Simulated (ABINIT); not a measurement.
# SiTe2 (Fm-3m): phonons by linear response

How does SiTe2 (Fm-3m) vibrate, and is this structure a minimum?

Main program and level: ABINIT 10.8.3; DFT LDA, scalar-relativistic, plane waves, HGH norm-conserving pseudopotentials.

The structure was built from a prototype and need not be the compound's stable phase.

## Step 1: Starting point

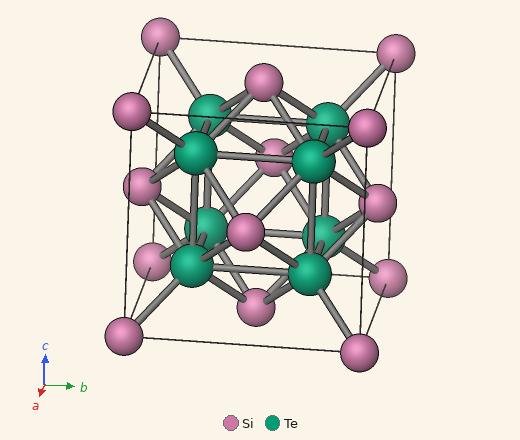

Start, viewed slightly off an axis; silicon pink, tellurium teal. This picture shows the conventional cell, with its axes. Some periodic images of atoms are drawn too.

## Step 2: A first look

A first run with smearing and empty bands tells whether the crystal has a gap, which decides between fixed occupations and smearing later on.

The input, probe.abi:

```
# ground state
tolvrs 1.0d-08
prtden 1
prtwf 1
prtpot 1

# basis, mesh and filling
ecut 20.0
ixc 7
ngkpt 6 6 6
nshiftk 1
shiftk 0.0 0.0 0.0
istwfk *1
occopt 7
tsmear 0.005
nband 14
nstep 100
diemac 9.0
prtebands 0
prtgsr 0
useylm 1

# cell and atoms
acell 8.295847526 8.295847526 8.295847526
rprim 
    0.0 0.7071067812 0.7071067812
    0.7071067812 0.0 0.7071067812
    0.7071067812 0.7071067812 0.0
ntypat 2
znucl 14 52
natom 3
typat 1 2 2
xred 
    0.0 0.0 0.0
    0.25 0.25 0.25
    0.75 0.75 0.75
pp_dirpath "./pseudo"
pseudos "Si.hgh, Te.hgh"
```

Run with:

```bash
$ OMP_NUM_THREADS=1 mpirun -n 2 abinit probe.abi > probe.log
```

Numbers of over 12 decimals in the logs are rounded to 6 here.

probe.abo, the main output file:

```text
[banners, grids, parts of the stress and lines that vanish by symmetry left out]
- input  file    -> probe.abi
- output file    -> probe.abo
- root for input  files -> probei
[...]
Symmetries : space group Fm -3 m (#225); Bravais cF (face-center cubic)
[...]
mpw =        1759          nfft =       46656          nkpt =          16
[...]
== DATASET  1 ==================================================================
[...]
cutoff_energies: {ecut:  20.0, pawecutdg:  -1.0, }
[...]
Exchange-correlation functional for the present dataset will be:
  LDA: Perdew-Wang 92 LSD fit to Ceperley-Alder data - ixc=7
[...]
ETOT  1  -20.331055342220    -2.033E+01 2.531E-02 7.806E+01
 ETOT  2  -20.356086693877    -2.503E-02 3.051E-03 6.938E+00
 ETOT  3  -20.357771114865    -1.684E-03 1.033E-03 3.272E-01
 ETOT  4  -20.357826742715    -5.563E-05 1.246E-03 5.915E-03
 ETOT  5  -20.357827377007    -6.343E-07 3.842E-04 1.783E-05
 ETOT  6  -20.357827379718    -2.711E-09 3.092E-04 1.359E-07
 ETOT  7  -20.357827379750    -3.142E-11 6.461E-05 2.265E-10
 At SCF step    7       vres2   =  2.26E-10 < tolvrs=  1.00E-08 =>converged.
[...]
sigma(1 1)= -9.89183585E-04  sigma(3 2)=  0.00000000E+00
  sigma(2 2)= -9.89183585E-04  sigma(3 1)=  0.00000000E+00
  sigma(3 3)= -9.89183585E-04  sigma(2 1)=  0.00000000E+00
[...]
convergence: {deltae: -3.142E-11, res2:  2.265E-10, residm:  6.461E-05, diffor: null, }
etotal    :  -2.03578274E+01
[...]
sigma(1 1)= -9.89183585E-04  sigma(3 2)=  0.00000000E+00
  sigma(2 2)= -9.89183585E-04  sigma(3 1)=  0.00000000E+00
  sigma(3 3)= -9.89183585E-04  sigma(2 1)=  0.00000000E+00
[...]
- sigma(1 1)= -2.91027858E+01  sigma(3 2)=  0.00000000E+00
- sigma(2 2)= -2.91027858E+01  sigma(3 1)=  0.00000000E+00
- sigma(3 3)= -2.91027858E+01  sigma(2 1)=  0.00000000E+00
[...]
fcart     -0.0000000000E+00 -0.0000000000E+00 -0.0000000000E+00
           strten     -9.8918358521E-04 -9.8918358521E-04 -9.8918358521E-04
================================================================================

[key lines of the parts left out:]
pressure_GPa:   2.9103E+01
```

Wall time 7 s (2 MPI ranks of AMD EPYC 7B13 (Zen 3), shared host).

Read from the output:

```yaml
volume_per_atom: 19.94 Å³
pressure: 29.10 GPa
gap_on_the_k_mesh: 0 eV
```

No gap opens on this mesh, so smearing is kept; the printed pressure holds the stress of the finite basis too.

## Step 3: Rough relaxation

The typed start is rough, so a first relaxation with smearing and loose thresholds takes it towards rest cheaply.

The input, prerelax.abi:

```
# relaxation
ionmov 2
optcell 2
dilatmx 1.15
chkdilatmx 0
ntime 40
tolmxf 3.0d-04
tolvrs 1.0d-10
prtwf 0
prtden 0
chksymtnons 0

# basis, mesh and filling
ecut 21.0
ecutsm 3.0
ixc 7
ngkpt 4 4 4
nshiftk 1
shiftk 0.0 0.0 0.0
istwfk *1
occopt 7
tsmear 0.005
nband 14
nstep 100
diemac 1000000.0
prtebands 0
prtgsr 0
useylm 1

# cell and atoms
acell 8.295847526 8.295847526 8.295847526
rprim 
    0.0 0.7071067812 0.7071067812
    0.7071067812 0.0 0.7071067812
    0.7071067812 0.7071067812 0.0
ntypat 2
znucl 14 52
natom 3
typat 1 2 2
xred 
    0.0 0.0 0.0
    0.25 0.25 0.25
    0.75 0.75 0.75
pp_dirpath "./pseudo"
pseudos "Si.hgh, Te.hgh"
```

Run with:

```bash
$ OMP_NUM_THREADS=1 mpirun -n 2 abinit prerelax.abi > prerelax.log
```

prerelax.abo, the main output file:

```text
[banners, grids, parts of the stress and lines that vanish by symmetry left out]
- input  file    -> prerelax.abi
- output file    -> prerelax.abo
- root for input  files -> prerelaxi
[...]
Symmetries : space group Fm -3 m (#225); Bravais cF (face-center cubic)
[...]
mpw =        2840          nfft =       64000          nkpt =           8
[...]
== DATASET  1 ==================================================================
[...]
cutoff_energies: {ecut:  21.0, pawecutdg:  -1.0, }
[...]
Exchange-correlation functional for the present dataset will be:
  LDA: Perdew-Wang 92 LSD fit to Ceperley-Alder data - ixc=7
[...]
ETOT  1  -20.327774406597    -2.033E+01 2.581E-02 1.258E+02
 ETOT  2  -20.358693325768    -3.092E-02 1.720E-02 7.007E+00
 ETOT  3  -20.359954566359    -1.261E-03 1.016E-03 4.322E-01
 ETOT  4  -20.360000145535    -4.558E-05 1.528E-04 1.450E-02
[...]
ETOT  7  -20.408111448549     2.345E-13 1.638E-10 4.218E-12
 At SCF step    7       vres2   =  4.22E-12 < tolvrs=  1.00E-10 =>converged.
[...]
sigma(1 1)= -1.77563852E-06  sigma(3 2)=  0.00000000E+00
  sigma(2 2)= -1.77563852E-06  sigma(3 1)=  0.00000000E+00
  sigma(3 3)= -1.77563852E-06  sigma(2 1)=  0.00000000E+00
[...]
convergence: {deltae:  2.345E-13, res2:  4.218E-12, residm:  1.638E-10, diffor: null, }
etotal    :  -2.04081114E+01
[...]
At Broyd/MD step   5, gradients are converged :
[...]
sigma(1 1)= -1.77563852E-06  sigma(3 2)=  0.00000000E+00
  sigma(2 2)= -1.77563852E-06  sigma(3 1)=  0.00000000E+00
  sigma(3 3)= -1.77563852E-06  sigma(2 1)=  0.00000000E+00
[...]
- sigma(1 1)= -5.22410889E-02  sigma(3 2)=  0.00000000E+00
- sigma(2 2)= -5.22410889E-02  sigma(3 1)=  0.00000000E+00
- sigma(3 3)= -5.22410889E-02  sigma(2 1)=  0.00000000E+00
[...]
fcart     -0.0000000000E+00 -0.0000000000E+00 -0.0000000000E+00
           strten     -1.7756385207E-06 -1.7756385207E-06 -1.7756385207E-06
================================================================================

[key lines of the parts left out:]
pressure_GPa:   5.2241E-02
Total energy (etotal) [Ha]= -2.04081114485486E+01
```

The job ended after 18 s (2 MPI ranks).

Step by step:

| step | energy less that of the first step (eV) | largest force (eV/Å) | volume (Å³) |
| --- | --- | --- | --- |
| 1 | 0.0000 | 0.0000 | 59.82 |
| 2 | -0.7181 | 0.0000 | 65.11 |
| 3 | -1.2643 | 0.0000 | 74.72 |
| 4 | -1.3068 | 0.0000 | 78.05 |
| 5 | -1.3091 | 0.0000 | 79.00 |

```
conventional cell, symmetrised  before  after   change
                         a (Å)   6.208  6.811   +9.7 %
                         b (Å)   6.208  6.811   +9.7 %
                         c (Å)   6.208  6.811   +9.7 %
              volume (Å³/atom)   19.94  26.33  +32.1 %
```

Final coordinates:

```xyz
3
Lattice="0.0000 3.4056 3.4056 3.4056 0.0000 3.4056 3.4056 3.4056 0.0000" Properties=species:S:1:pos:R:3 pbc="T T T"
Si    0.0000    0.0000    0.0000
Te    1.7028    1.7028    1.7028
Te    5.1085    5.1085    5.1085
```

Read from the output:

* volume per atom: 26.33 Å³
* pressure: 0.05224 GPa

The volume changes by +32.1 % in this run and stands +32.1 % from the first cell.

## Step 4: Rough relaxation

The cell changed much, so the rough relaxation is repeated on a basis made for the new cell.

prerelax.abi, as its differences from that of step 3:

```diff
@@ -30,3 +30,3 @@
 # cell and atoms
-acell 8.295847526 8.295847526 8.295847526
+acell 9.101491363 9.101491363 9.101491363
 rprim
```

prerelax.abo, the main output file:

```text
[banners, grids, parts of the stress and lines that vanish by symmetry left out]
- input  file    -> prerelax.abi
- output file    -> prerelax.abo
- root for input  files -> prerelaxi
[...]
Symmetries : space group Fm -3 m (#225); Bravais cF (face-center cubic)
[...]
mpw =        3750          nfft =       91125          nkpt =           8
[...]
== DATASET  1 ==================================================================
[...]
cutoff_energies: {ecut:  21.0, pawecutdg:  -1.0, }
[...]
Exchange-correlation functional for the present dataset will be:
  LDA: Perdew-Wang 92 LSD fit to Ceperley-Alder data - ixc=7
[...]
ETOT  1  -20.390191419195    -2.039E+01 1.363E-02 6.641E+01
 ETOT  2  -20.407577240806    -1.739E-02 1.488E-03 4.051E+00
 ETOT  3  -20.408061492457    -4.843E-04 3.439E-04 5.988E-01
 ETOT  4  -20.408108316604    -4.682E-05 6.499E-05 5.395E-02
 ETOT  5  -20.408111426840    -3.110E-06 1.754E-05 1.339E-04
 ETOT  6  -20.408111439840    -1.300E-08 5.574E-06 1.332E-06
 ETOT  7  -20.408111439993    -1.533E-10 1.738E-06 6.637E-09
 ETOT  8  -20.408111439994    -9.166E-13 5.282E-07 1.039E-10
 ETOT  9  -20.408111439994     3.126E-13 1.687E-07 3.324E-13
 At SCF step    9       vres2   =  3.32E-13 < tolvrs=  1.00E-10 =>converged.
[...]
sigma(1 1)= -1.77554031E-06  sigma(3 2)=  0.00000000E+00
  sigma(2 2)= -1.77554031E-06  sigma(3 1)=  0.00000000E+00
  sigma(3 3)= -1.77554031E-06  sigma(2 1)=  0.00000000E+00
[...]
convergence: {deltae:  3.126E-13, res2:  3.324E-13, residm:  1.687E-07, diffor: null, }
etotal    :  -2.04081114E+01
[...]
At Broyd/MD step   1, gradients are converged :
[...]
sigma(1 1)= -1.77554031E-06  sigma(3 2)=  0.00000000E+00
  sigma(2 2)= -1.77554031E-06  sigma(3 1)=  0.00000000E+00
  sigma(3 3)= -1.77554031E-06  sigma(2 1)=  0.00000000E+00
[...]
- sigma(1 1)= -5.22381995E-02  sigma(3 2)=  0.00000000E+00
- sigma(2 2)= -5.22381995E-02  sigma(3 1)=  0.00000000E+00
- sigma(3 3)= -5.22381995E-02  sigma(2 1)=  0.00000000E+00
[...]
fcart     -0.0000000000E+00 -0.0000000000E+00 -0.0000000000E+00
           strten     -1.7755403133E-06 -1.7755403133E-06 -1.7755403133E-06
================================================================================

[key lines of the parts left out:]
pressure_GPa:   5.2238E-02
Total energy (etotal) [Ha]= -2.04081114399937E+01
```

It took 6.5 s on 2 MPI ranks; 13 s of CPU time.

Little changed from the start: no atom moved by 0.005 Å and no cell edge by 0.1 %.

The volume changes by +0.0 % in this run and stands +32.1 % from the first cell.

## Step 5: Relaxation

The harmonic expansion needs vanishing forces, and a free crystal bears no stress, so cell and atoms are brought to rest. Stress is more sensitive to the basis than forces are: the last 3 Ha under the cutoff are smoothed with ecutsm, and the cutoff is raised above that of the later runs.

relax.abi, as its differences from prerelax.abi of step 4:

```diff
@@ -3,7 +3,6 @@
 optcell 2
-dilatmx 1.15
-chkdilatmx 0
+dilatmx 1.08
 ntime 40
-tolmxf 3.0d-04
-tolvrs 1.0d-10
+tolmxf 1.0d-05
+tolvrs 1.0d-14
 prtwf 0
@@ -13,6 +12,6 @@
 # basis, mesh and filling
-ecut 21.0
+ecut 26.0
 ecutsm 3.0
 ixc 7
-ngkpt 4 4 4
+ngkpt 6 6 6
 nshiftk 1
@@ -20,4 +19,4 @@
 istwfk *1
-occopt 7
-tsmear 0.005
+occopt 6
+tsmear 0.01
 nband 14
```

Run with:

```bash
$ OMP_NUM_THREADS=1 mpirun -n 2 abinit relax.abi > relax.log
```

relax.abo, the main output file:

```text
[banners, grids, parts of the stress and lines that vanish by symmetry left out]
- input  file    -> relax.abi
- output file    -> relax.abo
- root for input  files -> relaxi
[...]
Symmetries : space group Fm -3 m (#225); Bravais cF (face-center cubic)
[...]
mpw =        4279          nfft =      110592          nkpt =          16
[...]
== DATASET  1 ==================================================================
[...]
cutoff_energies: {ecut:  26.0, pawecutdg:  -1.0, }
[...]
Exchange-correlation functional for the present dataset will be:
  LDA: Perdew-Wang 92 LSD fit to Ceperley-Alder data - ixc=7
[...]
ETOT  1  -20.387546794518    -2.039E+01 2.534E-02 7.489E+01
 ETOT  2  -20.407736890474    -2.019E-02 4.731E-03 5.052E+00
 ETOT  3  -20.408233381514    -4.965E-04 6.058E-04 8.110E-01
 ETOT  4  -20.408289901431    -5.652E-05 1.753E-04 6.737E-02
 ETOT  5  -20.408293019128    -3.118E-06 1.325E-04 1.936E-04
[...]
At SCF step   10       vres2   =  8.23E-16 < tolvrs=  1.00E-14 =>converged.
[...]
sigma(1 1)= -1.98898485E-06  sigma(3 2)=  0.00000000E+00
  sigma(2 2)= -1.98898485E-06  sigma(3 1)=  0.00000000E+00
  sigma(3 3)= -1.98898485E-06  sigma(2 1)=  0.00000000E+00
[...]
convergence: {deltae: -2.487E-14, res2:  8.229E-16, residm:  2.182E-06, diffor: null, }
etotal    :  -2.04082930E+01
[...]
ETOT  1  -20.408293194222    -2.041E+01 5.829E-07 1.293E-04
[...]
At SCF step    7       vres2   =  1.36E-15 < tolvrs=  1.00E-14 =>converged.
[...]
sigma(1 1)= -1.64971500E-06  sigma(3 2)=  0.00000000E+00
  sigma(2 2)= -1.64971500E-06  sigma(3 1)=  0.00000000E+00
  sigma(3 3)= -1.64971500E-06  sigma(2 1)=  0.00000000E+00
[...]
convergence: {deltae: -5.329E-14, res2:  1.360E-15, residm:  6.760E-08, diffor: null, }
etotal    :  -2.04082932E+01
[...]
ETOT  1  -20.408293359418    -2.041E+01 1.344E-08 3.063E-03
[...]
ETOT  7  -20.408293587464     4.228E-13 6.304E-12 3.696E-14
 ETOT  8  -20.408293587464    -3.055E-13 8.024E-13 2.082E-16
 At SCF step    8       vres2   =  2.08E-16 < tolvrs=  1.00E-14 =>converged.
[...]
sigma(1 1)= -2.63813048E-09  sigma(3 2)=  0.00000000E+00
  sigma(2 2)= -2.63813049E-09  sigma(3 1)=  0.00000000E+00
  sigma(3 3)= -2.63813048E-09  sigma(2 1)=  0.00000000E+00
[...]
convergence: {deltae: -3.055E-13, res2:  2.082E-16, residm:  8.024E-13, diffor: null, }
etotal    :  -2.04082936E+01
[...]
At Broyd/MD step   3, gradients are converged :
[...]
sigma(1 1)= -2.63813048E-09  sigma(3 2)=  0.00000000E+00
  sigma(2 2)= -2.63813049E-09  sigma(3 1)=  0.00000000E+00
  sigma(3 3)= -2.63813048E-09  sigma(2 1)=  0.00000000E+00
[...]
- sigma(1 1)= -7.76164786E-05  sigma(3 2)=  0.00000000E+00
- sigma(2 2)= -7.76164786E-05  sigma(3 1)=  0.00000000E+00
- sigma(3 3)= -7.76164785E-05  sigma(2 1)=  0.00000000E+00
[...]
fcart     -0.0000000000E+00 -0.0000000000E+00 -0.0000000000E+00
           strten     -2.6381304849E-09 -2.6381304858E-09 -2.6381304840E-09
================================================================================

[key lines of the parts left out:]
pressure_GPa:   7.7616E-05
Total energy (etotal) [Ha]= -2.04082935874639E+01
```

The job ended after 38 s (2 MPI ranks).

Little changed from the start: no atom moved by 0.005 Å and no cell edge by 0.1 %.

Numbers from this step:

| Quantity | Value |
| --- | --- |
| volume per atom | 26.36 Å³ |
| pressure | 7.76e-5 GPa |

The volume changes by +0.1 % in this run and stands +32.2 % from the first cell.

## Step 6: Ground state

First-order wavefunctions inherit every error of the ground state, hence the very tight tolvrs. Smearing stays on, as the first look found no gap above 0.3 eV.

The input, gs.abi:

```
# ground state
tolvrs 1.0d-16
prtden 1
prtwf 1
prtpot 1

# basis, mesh and filling
ecut 20.0
ixc 7
ngkpt 6 6 6
nshiftk 1
shiftk 0.0 0.0 0.0
istwfk *1
occopt 6
tsmear 0.01
nband 14
nstep 100
diemac 1000000.0
prtebands 0
prtgsr 0
useylm 1

# cell and atoms
acell 9.104677979 9.104677979 9.104677979
rprim 
    0.0 0.7071067812 0.7071067812
    0.7071067812 0.0 0.7071067812
    0.7071067812 0.7071067812 0.0
ntypat 2
znucl 14 52
natom 3
typat 1 2 2
xred 
    0.0 0.0 0.0
    0.25 0.25 0.25
    0.75 0.75 0.75
pp_dirpath "./pseudo"
pseudos "Si.hgh, Te.hgh"
```

Run with:

```bash
$ OMP_NUM_THREADS=1 mpirun -n 2 abinit gs.abi > gs.log
```

gs.abo, the main output file:

```text
[banners, grids, parts of the stress and lines that vanish by symmetry left out]
- input  file    -> gs.abi
- output file    -> gs.abo
- root for input  files -> gsi
[...]
Symmetries : space group Fm -3 m (#225); Bravais cF (face-center cubic)
[...]
mpw =        2301          nfft =       64000          nkpt =          16
[...]
== DATASET  1 ==================================================================
[...]
cutoff_energies: {ecut:  20.0, pawecutdg:  -1.0, }
[...]
Exchange-correlation functional for the present dataset will be:
  LDA: Perdew-Wang 92 LSD fit to Ceperley-Alder data - ixc=7
[...]
ETOT  1  -20.390071025698    -2.039E+01 2.523E-02 4.288E+01
 ETOT  2  -20.407255308143    -1.718E-02 3.197E-03 2.681E+00
 ETOT  3  -20.407696266418    -4.410E-04 3.280E-04 4.598E-01
 ETOT  4  -20.407750724426    -5.446E-05 7.934E-05 3.963E-02
 ETOT  5  -20.407753906645    -3.182E-06 6.185E-05 9.988E-05
[...]
ETOT 10  -20.407753917802     7.851E-13 5.643E-07 3.970E-16
 ETOT 11  -20.407753917802    -6.288E-13 4.720E-07 4.445E-18
 At SCF step   11       vres2   =  4.45E-18 < tolvrs=  1.00E-16 =>converged.
[...]
sigma(1 1)=  5.34442179E-06  sigma(3 2)=  0.00000000E+00
  sigma(2 2)=  5.34442179E-06  sigma(3 1)=  0.00000000E+00
  sigma(3 3)=  5.34442179E-06  sigma(2 1)=  0.00000000E+00
[...]
convergence: {deltae: -6.288E-13, res2:  4.445E-18, residm:  4.720E-07, diffor: null, }
etotal    :  -2.04077539E+01
[...]
sigma(1 1)=  5.34442179E-06  sigma(3 2)=  0.00000000E+00
  sigma(2 2)=  5.34442179E-06  sigma(3 1)=  0.00000000E+00
  sigma(3 3)=  5.34442179E-06  sigma(2 1)=  0.00000000E+00
[...]
- sigma(1 1)=  1.57238318E-01  sigma(3 2)=  0.00000000E+00
- sigma(2 2)=  1.57238318E-01  sigma(3 1)=  0.00000000E+00
- sigma(3 3)=  1.57238318E-01  sigma(2 1)=  0.00000000E+00
[...]
fcart     -0.0000000000E+00 -0.0000000000E+00 -0.0000000000E+00
           strten      5.3444217864E-06  5.3444217864E-06  5.3444217864E-06
================================================================================

[key lines of the parts left out:]
pressure_GPa:  -1.5724E-01
```

It took 9.2 s on 2 MPI ranks; 18 s of CPU time.

Read from the output:

* pressure: -0.1572 GPa

The cell stands at -0.16 GPa: the relaxation ran with a smoothed and higher cutoff, and the difference is a stress of the finite basis.

(Part 1 of 3 ends here.)

[Host names and launcher messages were left out of these logs when they were recorded.]

[Logs are printed without paths, hosts, clocks, repeated set-up lines and the standing remarks that a program may print on its own settings, such as how far it seeks lower states.]

[Hosts, paths, dates, database ids (printed as entryN), source tags and the programs' standing remarks are cut or masked in the printed files.]
